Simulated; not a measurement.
Single-point calculation, with input and output: CH₆FNSi (charge +1)

- system: CH₆FNSi, charge +1, multiplicity 2
- method: HF/3-21G, UHF

The geometry was optimised with HF/3-21G.

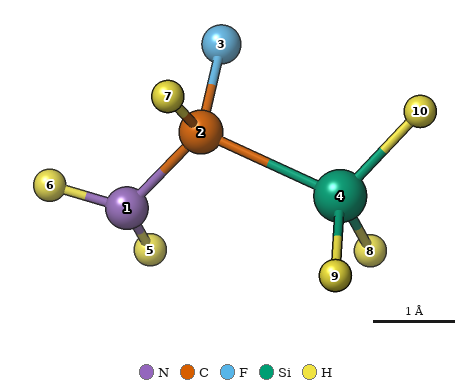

*The structure (ball-and-stick view, seen at a tilt; atoms are numbered from 1 in the order of the input).*

### The input
```yaml
basis:
  gaussian:
    orbitals: 3-21G.json
crystal:
  periodic: [false, false, false]
  atoms:
    - symbol: "N"
      position_ang: [-0.693647, 1.115992, -0.711775]
    - symbol: C
      position_ang: [0.478710, 0.485755, -0.224358]
    - symbol: F
      position_ang: [1.312614, -0.044791, -1.269814]
    - symbol: Si
      position_ang: [0.049736, -1.043057, 0.870071]
    - symbol: H
      position_ang: [-1.360928, 0.527858, -1.172016]
    - symbol: H
      position_ang: [-0.574143, 1.999896, -1.168787]
    - symbol: H
      position_ang: [1.079733, 1.216641, 0.293846]
    - symbol: H
      position_ang: [-0.884322, -1.885450, 0.079203]
    - symbol: H
      position_ang: [-0.605532, -0.613086, 2.132037]
    - symbol: H
      position_ang: [1.280779, -1.810958, 1.174493]
magnetization:
  spin_polarized: true
  initial_magnetization: 1
hamiltonian:
  xc: hf
total_charge: 1
```

Hardware: 1 thread of AMD EPYC (Zen 5), 16 GiB of memory available, shared host.

Run as:
```bash
dft run run.yaml --threads 1 --pin off --max-ram 3480MiB --events-out events.jsonl --progress --plain --runs-dir runs
```

### Log
```
Functional definition: HF
  name "HF"
  exchange = exact_x
  correlation = 0
608 factors; integrals over basis functions are off by at most 9.1e-4 eV
mean field evaluation 1: about -13089.5775 eV, gradient 3.0e1 eV
mean field evaluation 2: about -13089.5729 eV, gradient 3.0e1 eV
mean field evaluation 4: about -13093.5044 eV, gradient 3.0e0 eV
mean field evaluation 8: about -13094.0101 eV, gradient 2.1e0 eV
mean field evaluation 16: about -13095.0268 eV, gradient 2.4e-5 eV
mean field evaluation 32: about -13090.6589 eV, gradient 2.5e1 eV
mean field -13095.02684985 eV, -481.2333606041 hartree, gradient 6.3e-5 eV, S^2 0.767043; 1 other end points of the search recorded, 0 dependent functions left out
reference -13095.02684985 eV, -481.2333606041 hartree; 21, 20 occupied and 31, 32 virtual orbitals, 608 factors
Total energy: -13095.02684985 eV, -481.2333606041 hartree
```

### Key numbers

```json
{"quantity": "outcome", "value": "converged"}
{"quantity": "total energy", "value": "−481.233361 hartree"}
{"quantity": "basis functions", "value": "52"}
{"quantity": "⟨S²⟩", "value": "0.767"}
{"quantity": "SCF solution under orbital rotations", "value": "stable"}
{"quantity": "peak memory", "value": "0.11 GiB"}
```

Time and hardware: the run behind this (10 atoms in its input) took 0.42 s of wall time on one thread of AMD EPYC 9R45 (Zen 5). The machine was shared, and the program was a development build.
